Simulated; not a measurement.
**Ta2N: 7 runs along one coordinate**

System: Ta2N (slab, 3 atoms in the cell).
Method: DFT PBE+D3(BJ), scalar-relativistic, plane waves, PAW, PAW set soft_1, no spin polarisation.

The 7 runs differ only in the geometry, by a strain of the cell at fixed fractional positions. Against run 4, the strain is εxx = η and εyy = η.

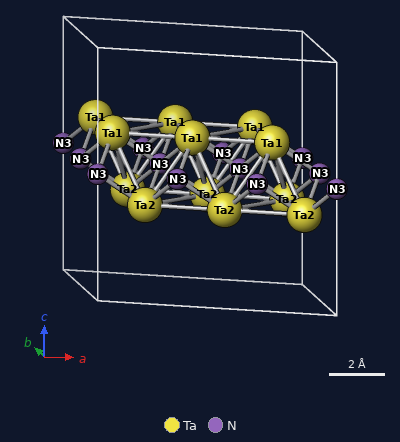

Figure 1. The structure of run 4 (ball-and-stick view of the 3 × 2 repeat of the cell, with the vacuum cut short, seen slightly off an axis; atoms are numbered from 1 in the order of the input).

## Input of run 4
```yaml
crystal:
  lattice:
    - [3.071, 0.0, 0.0]
    - [-1.5355, 2.659564015, 0.0]
    - [0.0, 0.0, 30.0]
  atoms:
    - { symbol: Ta, position: [0.3333333333, 0.6666666667, 0.54065] }
    - { symbol: Ta, position: [0.6666666667, 0.3333333333, 0.45935] }
    - { symbol: "N", position: [0.0, 0.0, 0.5] }
  periodic: [true, true, false]
basis:
  ecutwfc: 420
kpoints:
  mp_grid: { grid: [15, 15, 1] }
hamiltonian:
  xc: pbe
  pseudopotentials: { kind: paw, paw: { folder: soft_1 } }
  dispersion: d3bj
scf:
  occupations: { method: gaussian, width: 0.1 }
output:
  forces: true
  stress: true
  eigenvalues: true
```

Command:
```bash
dft run input.yaml --threads 1 --pin off --max-ram 3072MiB --backend cpu --events-out ev --progress --plain --runs-dir out
```

Lattice vectors (Å) and fractional positions of run 4:
```
   3.071000    0.000000    0.000000
  -1.535500    2.659564    0.000000
   0.000000    0.000000   30.000000
Ta  0.333333  0.666667  0.540650
Ta  0.666667  0.333333  0.459350
N   0.000000  0.000000  0.500000
```

Run 5 differs from it as follows:
```diff
-    - [3.071, 0.0, 0.0]
-    - [-1.5355, 2.659564015, 0.0]
+    - [3.112, 0.0, 0.0]
+    - [-1.556, 2.6950710566, 0.0]
```

## Results, with one run withheld

| run | strain parameter η (%) | free energy per atom, from the lowest run given (meV) |
| --- | --- | --- |
| 1 | −4.0052 | 63.04 |
| 2 | −2.6701 | 19.37 |
| 3 | −1.3351 | 0.00 |
| 4 | 0.0000 | 2.66 |
| 5 | 1.3351 | ? |
| 6 | 2.6701 | 66.13 |
| 7 | 4.0052 | 123.32 |

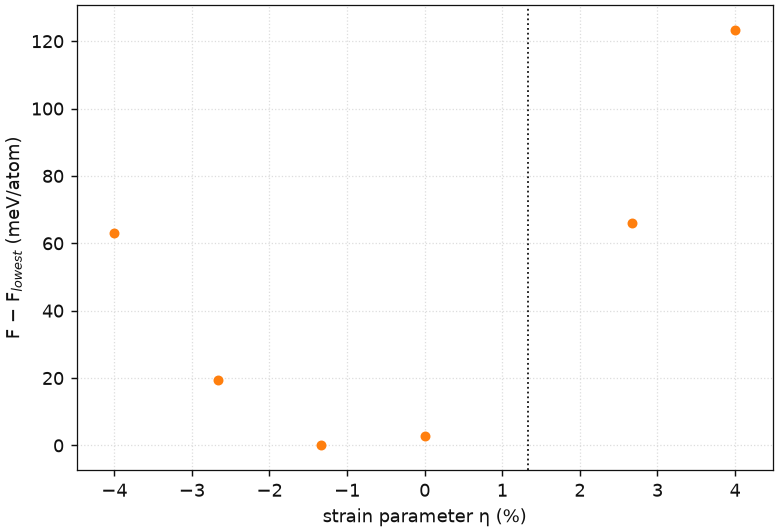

Figure 2. Free energy per atom of the runs given; the dotted line marks run 5.

What should run 5 give?

A cubic polynomial in the coordinate, fitted to the 6 runs given, misses them by at most 0.09 meV per atom. With x = η + 0.2225, it reads F = 0.70106 + 7.2024 x + 5.7371 x² − 0.13772 x³ (meV per atom). At run 5 it gives 25.32 meV per atom, and the run itself gives 25.31. The fit has its minimum at η = −0.8366 %.

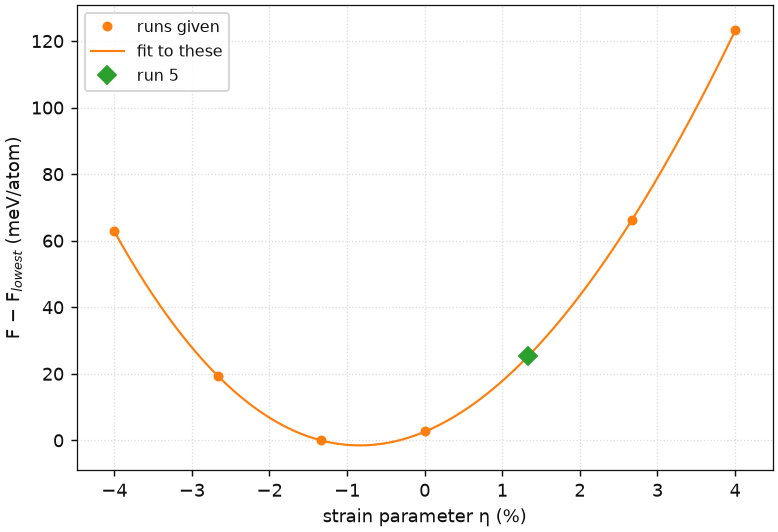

Figure 3. The fit and the withheld run.

## Output, shortened to warnings, some set-up lines, iterations and results (run 5)
```
Basis set: ecut = 420 eV, 4901 PW (Γ), exchange–correlation on 48×48×432 points (8 copies of the dense FFT grid, shifted against one another)
Symmetry: 12 space group operations
k-points: 27 of 225
Initial density: superposition of atomic densities (neutral atoms: chi_scale 0, normalization atom)
[...]
SCF iter   1: F=—  HF=-20252.955836 eV  |F-HF|=—  |Δ(HF+E_count)|=         —  Δρ=4.95e-2  dr2=1.21e1  ethr=3.10e-3  ⟨swp⟩=11.1  Hψ=4003  notcnv=0
SCF iter   2: F=—  HF=-20250.573042 eV  |F-HF|=—  |Δ(HF+E_count)|=    2.38e0  Δρ=1.33e-2  dr2=3.30e-1  ethr=3.10e-3  ⟨swp⟩=4.2  Hψ=1678  notcnv=0  defer=1
SCF iter   3: F=—  HF=-20250.618529 eV  |F-HF|=—  |Δ(HF+E_count)|=   4.55e-2  Δρ=6.65e-3  dr2=1.40e-1  ethr=1.06e-3  ⟨swp⟩=3.4  Hψ=1454  notcnv=0  defer=1
SCF iter   4: F=—  HF=-20250.574315 eV  |F-HF|=—  |Δ(HF+E_count)|=   4.42e-2  Δρ=1.24e-3  dr2=3.74e-3  ethr=4.53e-4  ⟨swp⟩=3.4  Hψ=1356  notcnv=0  defer=5
SCF iter   5: F=—  HF=-20250.574739 eV  |F-HF|=—  |Δ(HF+E_count)|=   4.23e-4  Δρ=2.23e-4  dr2=2.44e-4  ethr=1.21e-5  ⟨swp⟩=3.8  Hψ=1274  notcnv=0  defer=5
SCF iter   6: F=—  HF=-20250.574856 eV  |F-HF|=—  |Δ(HF+E_count)|=   1.17e-4  Δρ=5.20e-5  dr2=1.58e-5  ethr=7.88e-7  ⟨swp⟩=3.7  Hψ=1081  notcnv=0  defer=5
SCF iter   7: F=—  HF=-20250.574866 eV  |F-HF|=—  |Δ(HF+E_count)|=   9.69e-6  Δρ=1.06e-5  dr2=7.22e-7  ethr=5.09e-8  ⟨swp⟩=3.7  Hψ=1148  notcnv=0  defer=5
SCF iter   8: F=-20250.574866 eV  HF=-20250.574866 eV  |F-HF|=6.91e-8  |Δ(HF+E_count)|=   4.98e-8  Δρ=3.31e-6  dr2=4.46e-8  ethr=3.23e-10  ⟨swp⟩=15.5  Hψ=4305  notcnv=0
SCF 1 converged in 8 iterations: F = -20250.574866 eV  dr2 = 4.46e-8
SCF converged after 8 iterations
Free energy (F): -20250.574866 eV
Harris-Foulkes:  -20250.574866 eV  (|F-HF|=6.91e-8)
Internal energy: -20250.566547 eV  (E = F + TS)
E sigma→0 (E₀):  -20250.570706 eV
Entropy (-TS):   -0.008319 eV (-2.773 meV/atom)
Fermi energy:    -4.850777 eV
--- Per-component energies (eV) ---
  E_band       = -932.929166
  E_kinetic    = 907.957108
  E_local      = -64538.510079  (includes V_loc(G=0)·N_el)
  E_nonlocal   = 12.693779
  E_hartree    = 31724.249985
  E_xc         = -698.202573
  E_vxc        = -537.718225  (∫ρ·V_xc dr)
  E_paw        = -16736.870947  (= ΣΔE_a)
  E_vpaw       = -225.822407  (= ΣTr[D̂ρ^β])
  E_aug_tail   = 0.000998  (compensation charges beyond the density's cutoff)
  E_ewald      = 29078.945973
  E_disp       = -0.830791  (pairwise vdW)
  E_smearing   = -0.008319  (= −TS)
  E_closure    = -0.000000  (closes the sum)
  Σ components = -20250.574866   (vs F -20250.574866, Δ=0.00e0)
--- Forces (eV/Å), atoms counted from 1 ---
  atom   1  Ta    -0.00000000     0.00000000    -1.17121312
  atom   2  Ta     0.00000000    -0.00000000     1.17121312
  atom   3  N      0.00000000     0.00000000     0.00000000
  max |Σ_I F_I| component: 7.89e-31 eV/Å
--- 2D stress c σ (N/m, compression-positive) ---
       -6.966330       0.000000       0.000000
        0.000000      -6.966330       0.000000
        0.000000       0.000000       0.000000
  P = ½ c Tr σ = -6.9663 N/m
```

Notes: Spin–orbit coupling is left out, which matters for Ta. The cell holds an odd number of electrons but the run has no spin polarisation, so it comes out as a metal.

Timing: 7 timed runs behind this (PBE+D3(BJ) single point; inputs of 3 atoms) took 7.1 to 7.8 s of wall time each (median 7.5 s), on one thread of Arm Neoverse V2. The hosts were shared, and the program was a development build.
